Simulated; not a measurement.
# 1T-TiO₂ monolayer: how its atoms lie

1T-TiO₂ monolayer; a = 2.922 Å in the plane. Cell and atoms were relaxed with RPBE with D3(BJ) dispersion.

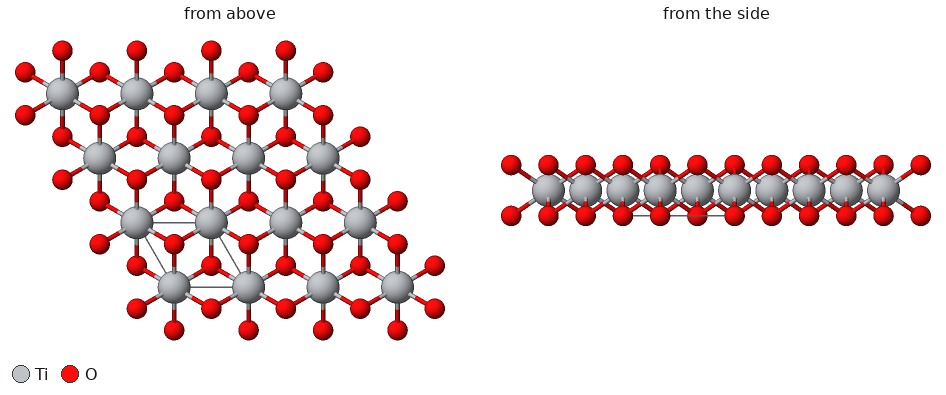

From bottom to top the planes hold O, Ti, O, and the layer measures 2.00 Å from the lowest to the highest nuclei. Each Ti has six O neighbours, 1.96 Å away, at the corners of a distorted octahedron. Seen from above, the upper and lower neighbours of Ti show at different places, turned by about 60°, which tells the octahedron from a prism.

The run (cell relaxation, RPBE-D3(BJ), TiO2, 3 atoms, k-mesh 12×12×1, cutoff 420 eV) took 17 s on 2 threads of Intel Xeon 6975P-C (Granite Rapids), shared host.
